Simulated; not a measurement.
# Slab bands of 2 layers of Bi on Au(111)

Wanted: the bands of 2 layers of Bi on Au(111), and its levels against the vacuum.

Calculated with an electronic-structure code; plane-wave DFT, PBE, built-in PAW, in the first sound run; inputs show where later runs differ.

## 1. Set-up

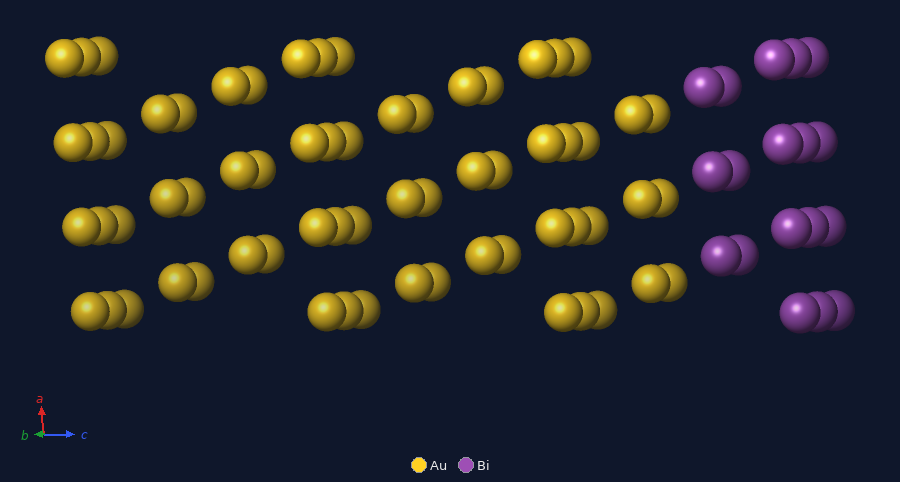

Start, viewed from the side, with the c axis across the page; gold yellow, bismuth purple. 3×2×1 cells are drawn. Some periodic images of atoms are drawn too.

The cell holds 10 atoms: 8 Au and 2 Bi. Its edges and angles: a = 2.885 Å, b = 2.885 Å, c = 39.200 Å, α = 90.0°, β = 90.0°, γ = 60.0°. Vacuum lies along c.

As a file:

```cif
data_structure
_symmetry_space_group_name_H-M 'P 1'
_symmetry_Int_Tables_number 1
_cell_length_a 2.8850
_cell_length_b 2.8850
_cell_length_c 39.2003
_cell_angle_alpha 90.000
_cell_angle_beta 90.000
_cell_angle_gamma 60.000
_cell_volume 282.56
loop_
_atom_site_label
_atom_site_type_symbol
_atom_site_fract_x
_atom_site_fract_y
_atom_site_fract_z
_atom_site_occupancy
Au1 Au 0.00000 0.00000 0.22959 1
Au2 Au 0.33333 0.33333 0.28968 1
Au3 Au 0.66667 0.66667 0.34977 1
Au4 Au 0.00000 0.00000 0.40986 1
Au5 Au 0.33333 0.33333 0.46995 1
Au6 Au 0.66667 0.66667 0.53005 1
Au7 Au 0.00000 0.00000 0.59014 1
Au8 Au 0.33333 0.33333 0.65023 1
Bi9 Bi 0.66667 0.66667 0.71032 1
Bi10 Bi 0.00000 0.00000 0.77041 1
```

## 2. Relaxation

The structure is relaxed first, because levels and dipoles at a surface follow the positions of the outer atoms.

File input.yaml:

```yaml
crystal:
  lattice:
    - [2.8849956672, 0.0, 0.0]
    - [1.4424978336, 2.4984795376, 0.0]
    - [0.0, 0.0, 39.2003018846]
  atoms:
    - { symbol: Au, position: [0.0, 0.0, 0.2295900686] }
    - { symbol: Au, position: [0.3333333333, 0.3333333333, 0.2896811645] }
    - { symbol: Au, position: [0.6666666667, 0.6666666667, 0.3497722603] }
    - { symbol: Au, position: [0.0, 0.0, 0.4098633562] }
    - { symbol: Au, position: [0.3333333333, 0.3333333333, 0.4699544521] }
    - { symbol: Au, position: [0.6666666667, 0.6666666667, 0.5300455479] }
    - { symbol: Au, position: [0.0, 0.0, 0.5901366438] }
    - { symbol: Au, position: [0.3333333333, 0.3333333333, 0.6502277397] }
    - { symbol: Bi, position: [0.6666666667, 0.6666666667, 0.7103188355] }
    - { symbol: Bi, position: [0.0, 0.0, 0.7704099314] }
kpoints:
  mp_grid: { grid: [18, 18, 1] }
hamiltonian:
  xc: pbe
scf:
  occupations: { method: fermi_dirac, width: 0.1 }
  convergence: { dr2_threshold: 1.0e-08 }
efield:
  axis: 3
  dipole_correction: true
  ramp_position: 0.97
  ramp_width: 0.06
relax:
  f_tol: 0.01
  max_steps: 60
  constraints: [{ sites: [2, 3, 4, 5] }]
output:
  write_potential: true
  write_density: true
  volumetric_format: npy
```

Command:

```console
> dft run input.yaml --threads 4 --pin off --max-ram 12288MiB --backend cpu --events-out ev --progress --plain --runs-dir out
```

Numbers of over 12 decimals in the logs are rounded to 6 here.

Output:

```text
Engine: dft, aarch64-unknown-linux-gnu
Pseudopotentials: kind: paw
Pseudopotential: Au, paw, valence charge 19, recommended cutoff 420 eV (normal), Au.paw
Pseudopotential: Bi, paw, valence charge 15, recommended cutoff 420 eV (normal), Bi.paw
Functional definition: PBE
  parameter kappa = 0.804
  parameter beta = 0.066725
  exchange = pbe_x(kappa = kappa, mu = beta*pi^2/3)
  correlation = pbe_c(beta = beta)
Crystal: 10 atoms, lattice volume = 282.560 Å³
Basis set: ecut = 420 eV, 5519 PW (Γ), exchange–correlation on 40×40×540 points (8 copies of the dense FFT grid, shifted against one another)
Bands: 110, of which v1, the nominal top of the filled ones, is band 91 counted from 1 (90 counted from 0)
Symmetry: 6 space group operations
Space group: P3m1 (ITA 156), of the structure as read, at distance tolerance 6.6e-5 Å
k-points: 37 of 324 (time reversal used)
Non-local potential: Au, projectors of the file, l = 0: 3, l = 1: 2, l = 2: 2, l = 3: 1
Non-local potential: Bi, projectors of the file, l = 0: 2, l = 1: 2, l = 2: 2, l = 3: 2
PAW form: soft (Blöchl's): semilocal exchange-correlation on the pseudo side does not see the compensation charge
PAW one-centre angular grid: Au, 590 points (default); XC on 64 Gauss nodes
PAW one-centre angular grid: Bi, 590 points (default); XC on 64 Gauss nodes
Initial density: superposition of atomic densities (neutral atoms: chi_scale 0, normalization atom), corrected by the library's trained network
Initial wavefunctions: pseudopotential atomic-orbital guess
Functional: x = pbe(κ = 0.804, μ = 0.219515), c = pbe(β = 0.066725)
SCF iter   1: F=—  HF=-129982.088183 eV  |F-HF|=—  |Δ(HF+E_count)|=         —  Δρ=1.05e-2  dr2=4.69e1  ethr=1.77e-3  p=-0.017 e·Å  D=-1.11e-2 V/Å  ΔV_dip=0.44 eV  dr2_dipole=5.23e1  V_vac-E_F(+/−)=4.51/4.07 eV  ⟨swp⟩=8.1  Hψ=17787  notcnv=0  defer=223
efield: sawtooth ramp at fractional position 0.9700 (set: `efield.ramp_position`, or a place that a band, a saddle search or an elastic batch's reference lends), width 0.0600; the density the first Hamiltonian is built on has a dipole p = -0.017 e·Å; the dipole correction subtracts the counter field D = -1.11e-2 V/Å, which shifts the + side's vacuum level by +0.44 eV against the − side's; the planar-averaged density in the ramp window peaks in size at 2.0e-5 e/Å³
preconditioner: auto → LDOS  [metal: Δε(μ)=0.060 eV  Ē_g=13.015 eV  σ=0.100 eV  W_gap=0.15  n_scr=60 (ndim 8)  ℏωp=24.0 eV  f_vac=0.373  D(μ)=2.64/eV (n_scr^D=16)  β→1.0]
SCF iter   2: F=—  HF=-129981.620520 eV  |F-HF|=—  |Δ(HF+E_count)|=   4.68e-1  Δρ=5.45e-3  dr2=4.37e0  ethr=1.77e-3  p=0.067 e·Å  D=4.29e-2 V/Å  ΔV_dip=-1.68 eV  dr2_dipole=3.97e0  V_vac-E_F(+/−)=3.59/5.27 eV  ⟨swp⟩=2.8  Hψ=5130  notcnv=0  defer=301
SCF iter   3: F=—  HF=-129981.526577 eV  |F-HF|=—  |Δ(HF+E_count)|=   9.39e-2  Δρ=9.00e-4  dr2=8.97e-2  ethr=1.77e-3  p=0.059 e·Å  D=3.77e-2 V/Å  ΔV_dip=-1.48 eV  dr2_dipole=8.99e-2  V_vac-E_F(+/−)=3.65/5.13 eV  ⟨swp⟩=2.1  Hψ=4819  notcnv=0  defer=265
SCF iter   4: F=—  HF=-129981.526045 eV  |F-HF|=—  |Δ(HF+E_count)|=   5.33e-4  Δρ=2.28e-4  dr2=9.14e-4  ethr=4.93e-5  p=0.057 e·Å  D=3.66e-2 V/Å  ΔV_dip=-1.44 eV  dr2_dipole=5.38e-4  V_vac-E_F(+/−)=3.69/5.13 eV  ⟨swp⟩=1.7  Hψ=4209  notcnv=0  defer=280
SCF iter   5: F=—  HF=-129981.526335 eV  |F-HF|=—  |Δ(HF+E_count)|=   2.91e-4  Δρ=1.08e-4  dr2=6.06e-5  ethr=5.02e-7  p=0.058 e·Å  D=3.69e-2 V/Å  ΔV_dip=-1.45 eV  dr2_dipole=6.13e-6  V_vac-E_F(+/−)=3.69/5.13 eV  ⟨swp⟩=2.9  Hψ=7394  notcnv=0  defer=279
SCF iter   6: F=—  HF=-129981.526334 eV  |F-HF|=—  |Δ(HF+E_count)|=   1.47e-6  Δρ=6.57e-5  dr2=4.06e-5  ethr=3.33e-8  p=0.058 e·Å  D=3.72e-2 V/Å  ΔV_dip=-1.46 eV  dr2_dipole=2.07e-5  V_vac-E_F(+/−)=3.68/5.14 eV  ⟨swp⟩=2.6  Hψ=7328  notcnv=0  defer=279
SCF iter   7: F=—  HF=-129981.526341 eV  |F-HF|=—  |Δ(HF+E_count)|=   6.96e-6  Δρ=2.15e-5  dr2=3.12e-6  ethr=2.23e-8  p=0.058 e·Å  D=3.72e-2 V/Å  ΔV_dip=-1.46 eV  dr2_dipole=1.26e-8  V_vac-E_F(+/−)=3.68/5.14 eV  ⟨swp⟩=2.1  Hψ=5468  notcnv=0  defer=279
SCF iter   8: F=—  HF=-129981.526497 eV  |F-HF|=—  |Δ(HF+E_count)|=   1.56e-4  Δρ=8.90e-6  dr2=1.57e-6  ethr=1.71e-9  p=0.058 e·Å  D=3.72e-2 V/Å  ΔV_dip=-1.46 eV  dr2_dipole=9.97e-7  V_vac-E_F(+/−)=3.68/5.14 eV  ⟨swp⟩=2.9  Hψ=8359  notcnv=0  defer=278
SCF iter   9: F=—  HF=-129981.526497 eV  |F-HF|=—  |Δ(HF+E_count)|=   6.26e-8  Δρ=2.85e-6  dr2=1.03e-7  ethr=8.64e-10  p=0.058 e·Å  D=3.72e-2 V/Å  ΔV_dip=-1.46 eV  dr2_dipole=5.88e-8  V_vac-E_F(+/−)=3.68/5.14 eV  ⟨swp⟩=2.1  Hψ=5244  notcnv=0  defer=278
SCF iter  10: F=-129981.526497 eV  HF=-129981.526497 eV  |F-HF|=5.66e-9  |Δ(HF+E_count)|=   1.36e-8  Δρ=6.79e-7  dr2=2.14e-9  ethr=5.49e-12  p=0.058 e·Å  D=3.72e-2 V/Å  ΔV_dip=-1.46 eV  dr2_dipole=1.61e-10  V_vac-E_F(+/−)=3.68/5.14 eV  ⟨swp⟩=11.5  Hψ=32404  notcnv=0
SCF 1 converged in 10 iterations: F = -129981.526497 eV  dr2 = 2.14e-9
  greatest PAW one-centre occupation: 1.000 electrons in one spin orbital (limit 2), on the Au atom at site 2 (counted from 0), in its partial waves of l = 0
relax step   1: F+E_penalty+E_count = -129981.52649722 eV  Δ(F+E_penalty+E_count) = +0.000e0 eV  max|allowed force component| = 6.162e0 eV/Å  Δτ_max = 0.0000 Å  (10 SCF iters, accepted)
Initial density: handed on by an earlier stage of this run
Initial wavefunctions: those handed on with the density
iter 1 solved again at ethr=7.74e-5 eV; its pass at ethr=3.10e-3 eV (dr2=1.41e-1 eV) is discarded
SCF iter   1: F=—  HF=-129982.730085 eV  |F-HF|=—  |Δ(HF+E_count)|=         —  Δρ=3.16e-3  dr2=1.38e-1  ethr=7.74e-5  p=0.058 e·Å  D=3.72e-2 V/Å  ΔV_dip=-1.46 eV  dr2_dipole=4.92e-3  V_vac-E_F(+/−)=3.67/5.12 eV  ⟨swp⟩=2.4  Hψ=17825  notcnv=0  defer=239
efield: sawtooth ramp at fractional position 0.9700 (set: `efield.ramp_position`, or a place that a band, a saddle search or an elastic batch's reference lends), width 0.0600; the density the first Hamiltonian is built on has a dipole p = 0.058 e·Å; the dipole correction subtracts the counter field D = 3.72e-2 V/Å, which shifts the + side's vacuum level by -1.46 eV against the − side's; the planar-averaged density in the ramp window peaks in size at 1.2e-5 e/Å³
preconditioner: auto → LDOS  [metal: Δε(μ)=0.021 eV  Ē_g=12.947 eV  σ=0.100 eV  W_gap=0.05  n_scr=60 (ndim 8)  ℏωp=24.0 eV  f_vac=0.368  D(μ)=2.99/eV (n_scr^D=16)  β→1.0]
SCF iter   2: F=—  HF=-129982.723849 eV  |F-HF|=—  |Δ(HF+E_count)|=   6.24e-3  Δρ=1.76e-3  dr2=2.52e-2  ethr=7.59e-5  p=0.052 e·Å  D=3.34e-2 V/Å  ΔV_dip=-1.31 eV  dr2_dipole=8.04e-5  V_vac-E_F(+/−)=3.83/5.14 eV  ⟨swp⟩=2.0  Hψ=7220  notcnv=0  defer=239
[...]
relax step   8: F+E_penalty+E_count = -129984.20523341 eV  Δ(F+E_penalty+E_count) = -7.559e-2 eV  max|allowed force component| = 2.829e-1 eV/Å  Δτ_max = 0.2000 Å  (9 SCF iters, accepted)
relax step   9: F+E_penalty+E_count = -129984.24879223 eV  Δ(F+E_penalty+E_count) = -4.356e-2 eV  max|allowed force component| = 1.254e-1 eV/Å  Δτ_max = 0.1949 Å  (9 SCF iters, accepted)
relax step  10: F+E_penalty+E_count = -129984.27528119 eV  Δ(F+E_penalty+E_count) = -2.649e-2 eV  max|allowed force component| = 5.896e-2 eV/Å  Δτ_max = 0.2000 Å  (9 SCF iters, accepted)
relax step  11: F+E_penalty+E_count = -129984.28599925 eV  Δ(F+E_penalty+E_count) = -1.072e-2 eV  max|allowed force component| = 1.911e-2 eV/Å  Δτ_max = 0.1975 Å  (9 SCF iters, accepted)
relax step  12: F+E_penalty+E_count = -129984.28673051 eV  Δ(F+E_penalty+E_count) = -7.313e-4 eV  max|allowed force component| = 4.989e-3 eV/Å  Δτ_max = 0.0592 Å  (8 SCF iters, accepted)
relax step  13: F+E_penalty+E_count = -129984.28676381 eV  Δ(F+E_penalty+E_count) = -3.330e-5 eV  max|allowed force component| = 1.507e-2 eV/Å  Δτ_max = 0.0252 Å  (7 SCF iters, accepted)
SCF iter   1: F=—  HF=-129984.286628 eV  |F-HF|=—  |Δ(HF+E_count)|=         —  Δρ=1.06e-4  dr2=3.06e-4  ethr=1.69e-7  p=0.056 e·Å  D=3.60e-2 V/Å  ΔV_dip=-1.41 eV  dr2_dipole=1.76e-4  V_vac-E_F(+/−)=3.85/5.26 eV  ⟨swp⟩=4.2  Hψ=10572  notcnv=0  defer=282
efield: sawtooth ramp at fractional position 0.9700 (set: `efield.ramp_position`, or a place that a band, a saddle search or an elastic batch's reference lends), width 0.0600; the density the first Hamiltonian is built on has a dipole p = 0.056 e·Å; the dipole correction subtracts the counter field D = 3.60e-2 V/Å, which shifts the + side's vacuum level by -1.41 eV against the − side's; the planar-averaged density in the ramp window peaks in size at 2.2e-5 e/Å³
SCF iter   2: F=—  HF=-129984.286611 eV  |F-HF|=—  |Δ(HF+E_count)|=   1.67e-5  Δρ=4.93e-5  dr2=2.21e-5  ethr=1.68e-7  p=0.056 e·Å  D=3.60e-2 V/Å  ΔV_dip=-1.41 eV  dr2_dipole=9.09e-6  V_vac-E_F(+/−)=3.85/5.26 eV  ⟨swp⟩=1.6  Hψ=4949  notcnv=0  defer=281
SCF iter   3: F=—  HF=-129984.286627 eV  |F-HF|=—  |Δ(HF+E_count)|=   1.59e-5  Δρ=4.06e-5  dr2=1.37e-5  ethr=1.21e-8  p=0.056 e·Å  D=3.59e-2 V/Å  ΔV_dip=-1.41 eV  dr2_dipole=3.91e-8  V_vac-E_F(+/−)=3.85/5.25 eV  ⟨swp⟩=2.2  Hψ=6490  notcnv=0  defer=281
SCF iter   4: F=—  HF=-129984.286777 eV  |F-HF|=—  |Δ(HF+E_count)|=   1.50e-4  Δρ=8.09e-6  dr2=5.52e-7  ethr=7.52e-9  p=0.056 e·Å  D=3.59e-2 V/Å  ΔV_dip=-1.41 eV  dr2_dipole=7.42e-8  V_vac-E_F(+/−)=3.85/5.26 eV  ⟨swp⟩=2.5  Hψ=6370  notcnv=0  defer=281
SCF iter   5: F=-129984.286777 eV  HF=-129984.286777 eV  |F-HF|=6.10e-9  |Δ(HF+E_count)|=   1.23e-7  Δρ=1.68e-6  dr2=8.42e-9  ethr=5.49e-12  p=0.056 e·Å  D=3.59e-2 V/Å  ΔV_dip=-1.41 eV  dr2_dipole=2.11e-9  V_vac-E_F(+/−)=3.85/5.26 eV  ⟨swp⟩=9.8  Hψ=34490  notcnv=0
WARN: efield: at this solve's end the planar-averaged density reaches 2.18e-5 e/Å³ inside the ramp window [0.9445, 0.0555] (bound 1e-5 e/Å³), and -1.21e-5 e/Å³ on another of its planes; by the running means of the window's planes the mean density over a ramp is at most 1.12e-5 e/Å³, which is held to the bound (the quickstart, § The vacuum guard, A window that rings); the window's nearer edge stands 4.76 Å from this s [...]
SCF 14 converged in 5 iterations: F = -129984.286777 eV  dr2 = 8.42e-9
relax step  14: F+E_penalty+E_count = -129984.28677691 eV  Δ(F+E_penalty+E_count) = -1.310e-5 eV  max|allowed force component| = 5.648e-3 eV/Å  Δτ_max = 0.0058 Å  (5 SCF iters, accepted)
NSCF: frozen V_eff on 37 k-points
the band table was solved once a step of the walk had ended and its energy, with any forces and stress, was formed, with the checks that follow a solve (21177 applications of the Hamiltonian). They found nothing against the state; the energy, forces and stress were not computed again (output.eigenvalues in the input reference)
WARN: The input density's exchange-correlation potential varies sharply where the density is thin. Do not read a vacuum level from v_tot or v_xc, or from such a field of the output density. On a cell that repeats whose density bears no net charge and no dipole along the vacuum's axis use v_es (v_loc + v_h of the components); under efield.dipole_correction with no amplitude use v_es + v_field, which holds any external [...]
SCF converged after 5 iterations
Free energy (F): -129984.286777 eV
Harris-Foulkes:  -129984.286777 eV  (|F-HF|=6.10e-9)
Internal energy: -129984.155058 eV  (E = F + TS)
E sigma→0 (E₀):  -129984.220918 eV
Entropy (-TS):   -0.131718 eV (-13.172 meV/atom)
Fermi energy:    11.138295 eV
Dipole field:    D = 0.035896 V/Å  (p = 0.056052 e·Å, saw-weighted, corrected)
Work function:   Φ+ = 3.8469 eV   Φ− = 5.2542 eV
Levels:          The Fermi level and band energies are counted from a zero that moves with the ramp; work functions are not
Vacuum region:   at the solve's end the planar-averaged density reaches 2.18e-5 e/Å³ inside the ramp window [0.9445, 0.0555] (bound 1e-5 e/Å³), and -1.21e-5 e/Å³ on another of its planes; by the running means of the window's planes the mean density over a ramp is at most 1.12e-5 e/Å³, which is held to the bound (the quickstart, § The vacuum guard, A window that rings)
--- Per-component energies (eV) ---
  E_band       = -3279.645511
  E_kinetic    = 5455.033879
  E_local      = -408191.057218  (includes V_loc(G=0)·N_el)
  E_nonlocal   = 1715.336407
  E_hartree    = 201849.839882
  E_xc         = -2131.357575
  E_vxc        = -2496.584786  (∫ρ·V_xc dr)
  E_paw        = -98979.721086  (= ΣΔE_a)
  E_vpaw       = -3463.239060  (= ΣTr[D̂ρ^β])
  E_aug_tail   = 0.010725  (compensation charges beyond the density's cutoff)
  E_efield     = 0.001006  (sawtooth field / dipole correction)
  E_vefield    = 1.176513  (∫n·V_field dr)
  E_ewald      = 170297.758921
  E_smearing   = -0.131718  (= −TS)
  E_closure    = 0.000000  (closes the sum)
  Σ components = -129984.286777   (vs F -129984.286777, Δ=0.00e0)
--- Forces (eV/Å), atoms counted from 1 ---
  atom   1  Au     0.00000000     0.00000000     0.00113279
  atom   2  Au     0.00000000     0.00000000    -0.00171581
  atom   3  Au     0.00000000    -0.00000000    -0.39048640
  atom   4  Au    -0.00000000     0.00000000    -0.00333248
  atom   5  Au     0.00000000     0.00000000    -0.00137985
  atom   6  Au     0.00000000     0.00000000     0.39453137
  atom   7  Au     0.00000000    -0.00000000     0.00564797
  atom   8  Au    -0.00000000     0.00000000     0.00011069
  atom   9  Bi    -0.00000000     0.00000000    -0.00495233
  atom  10  Bi     0.00000000     0.00000000     0.00045230
  max |Σ_I F_I| component: 8.25e-6 eV/Å
--- Band table (eV; the first three rows and the last of 37) ---
  k-point 0: bands = [... 87 lower, 8.7505, 8.9958, 8.9958, 9.0591, 9.1372, 9.1372, 10.7035, 11.7685, ... 15 higher]
  k-point 1: bands = [... 87 lower, 8.7523, 8.8806, 8.9978, 9.0698, 9.1403, 9.7103, 10.9826, 11.9064, ... 15 higher]
  k-point 2: bands = [... 87 lower, 8.7555, 8.9375, 9.0021, 9.1493, 9.5025, 10.3186, 11.5513, 12.3349, ... 15 higher]
  k-point 36: bands = [... 87 lower, 9.0318, 12.5691, 12.6906, 13.7032, 13.7771, 13.7977, 13.9178, 14.1314, ... 15 higher]
--- Relaxed structure (14 steps of the walk, 14 accepted, 0 SCFs on fresh bases) ---
  F+E_penalty+E_count = -129984.28677691 eV   max|allowed force component| = 5.648e-3 eV/Å
  atoms:
    - { symbol: Au, position: [0, 0, 0.223134] }
    - { symbol: Au, position: [0.333333, 0.333333, 0.287122] }
    - { symbol: Au, position: [0.666667, 0.666667, 0.3497722603] }
    - { symbol: Au, position: [0.0, 0.0, 0.4098633562] }
    - { symbol: Au, position: [0.333333, 0.333333, 0.469954] }
    - { symbol: Au, position: [0.666667, 0.666667, 0.5300455479] }
    - { symbol: Au, position: [0, 0, 0.592813] }
    - { symbol: Au, position: [0.333333, 0.333333, 0.656694] }
    - { symbol: Bi, position: [0.666667, 0.666667, 0.730031] }
    - { symbol: Bi, position: [0, 0, 0.823087] }
```

Wall time 8.6 min (4 threads of Arm Neoverse V1, shared host); peak memory 1.4 GiB.

Step by step:

```
step  energy less that of the first step (eV)  largest force component (eV/Å)
   1                                   0.0000                          6.1622
   2                                  -1.1927                          3.0881
   3                                  -1.8054                          1.9016
   4                                  -2.1249                          1.1803
   5                                  -2.3342                          0.8692
   6                                  -2.4909                          0.6299
   7                                  -2.6031                          0.4410
   8                                  -2.6787                          0.2829
   9                                  -2.7223                          0.1254
  10                                  -2.7488                          0.0590
  11                                  -2.7595                          0.0191
  12                                  -2.7602                          0.0050
  13                                  -2.7603                          0.0151
  14                                  -2.7603                          0.0056
```

The run keeps the 6 symmetry operations that it works with, so distortions that break them were not tested.

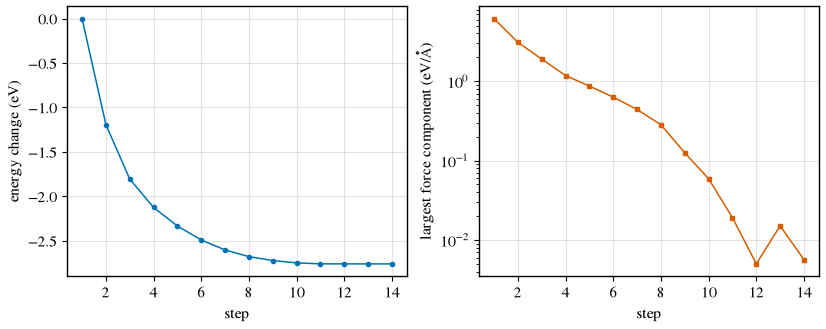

Energy and largest force along the relaxation.

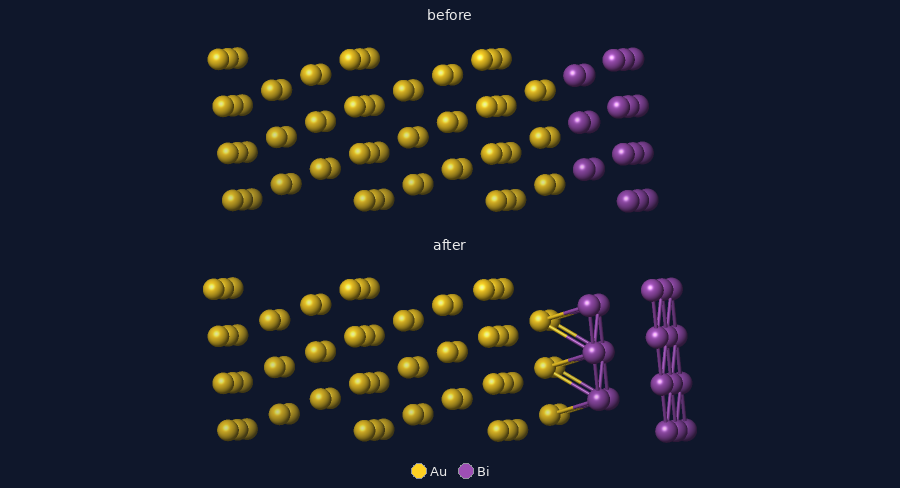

Before and after, at one scale.

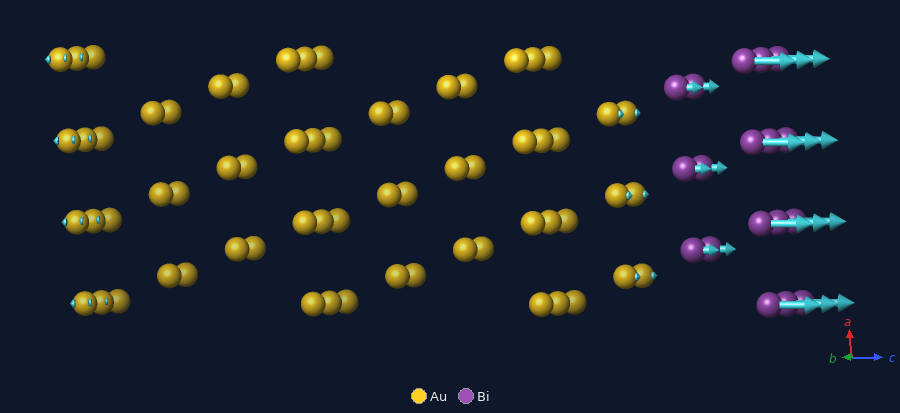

Displacements in the relaxation, scaled; the longest in the cell stands for 2.06 Å. 3×2×1 cells are drawn. Some periodic images of atoms are drawn too.

The atoms that moved most (Å):

```
atom     dx     dy      dz  length
Bi10  0.000  0.000   2.065   2.065
 Bi9  0.000  0.000   0.773   0.773
 Au8  0.000  0.000   0.253   0.253
 Au1  0.000  0.000  -0.253   0.253
 Au7  0.000  0.000   0.105   0.105
 Au2  0.000  0.000  -0.100   0.100
```

Numbers from this step:

```yaml
energy_at_zero_smearing: -129984.2209 eV
work_function_upper_face: 3.847 eV
work_function_lower_face: 5.254 eV
dipole_along_the_normal: 0.05605 e·Å
step_between_the_vacuum_levels: -1.407 eV
```

The relaxation took 14 steps and lowered the energy by 2.8 eV; the largest force on the free atoms ends at 0.0056 eV/Å.

The work function of the upper face is 3.85 eV.

[end of part 1 of 3]

[Logs are printed without paths, hosts, clocks, repeated set-up lines and the standing remarks that a program may print on its own settings, such as how far it seeks lower states.]

[Hosts, paths, dates, database ids (printed as entryN), source tags and the programs' standing remarks are cut or masked in the printed files.]

[Maps of the electrostatic potential energy from the program leave out the sawtooth potential of an applied field or a dipole correction, so their vacuum need not be flat; planar profiles and work functions include it.]
